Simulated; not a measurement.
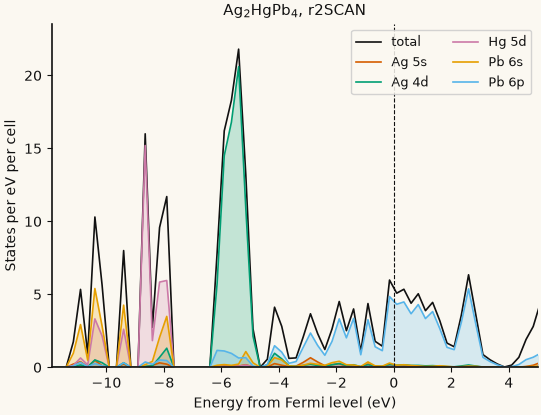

Density of states. Energies are counted from the Fermi level. The partial curves are projected on Löwdin-orthogonalised atomic shells.

This input was run:

```
crystal:
  lattice:
    - [5.981561, -0.01637241, -0.05337811]
    - [-0.01637241, 5.89995812, 0.07735514]
    - [-0.05337811, 0.07735514, 5.98373953]
  atoms:
    - { symbol: Hg, position: [0.981006, 0.978101, 0.979238] }
    - { symbol: Ag, position: [0.947254, 0.489065, 0.524705] }
    - { symbol: Ag, position: [0.48463, 0.983733, 0.511457] }
    - { symbol: Pb, position: [0.248909, 0.293381, 0.234353] }
    - { symbol: Pb, position: [0.248435, 0.743228, 0.760521] }
    - { symbol: Pb, position: [0.751713, 0.759011, 0.217693] }
    - { symbol: Pb, position: [0.730887, 0.258096, 0.754322] }
kpoints:
  mp_grid: { grid: [3, 3, 3], shift: [0.5, 0.5, 0.0] }
magnetization:
  spin_polarized: false
scf:
  occupations: { method: fermi_dirac }
  lower_state_search: "off"
  max_iter: 200
hamiltonian:
  pseudopotentials: { kind: paw }
  xc: r2scan
basis:
  ecutwfc: 500
  fft_grid_basis: typed
output:
  forces: true
  stress: true
  eigenvalues: true
  populations: true
  elf: true
  write_potential: true
  volumetric_format: npy
  dos:
    e_range: [-12, 8]
    de: 0.05
    projected: { site_lists: { Ag: [Ag], Hg: [Hg], Pb: [Pb] } }
  write_density: true
checkpoint:
  read: saved_state
```

Command:
```bash
dft run input.yaml --threads 1 --pin off --max-ram 2560MiB --backend cpu --events-out ev --progress --plain --runs-dir out
```

### Metal or insulator, and how many states lie at the Fermi level?

It is a metal. The density of states at the Fermi level is about 5.5 per eV and cell (mean within 0.25 eV), or 0.79 per atom.

### Where is the centre of the Ag 4d band?

Over the range shown, the centre of the Ag 4d weight lies 5.5 eV below the Fermi level, and the shell is essentially full.

The structure was built from a prototype or by substitution, so it need not be a known phase. The atoms aren't at rest in this cell (largest force 6.0 eV/Å), so the relaxed material can differ. The cell is at 13 GPa in this functional. Spin-orbit coupling is left out, which matters for Pb and Hg.

The run behind this (7 atoms in its input) took 31 s of wall time on one thread (processor not recorded). The program was a development build.
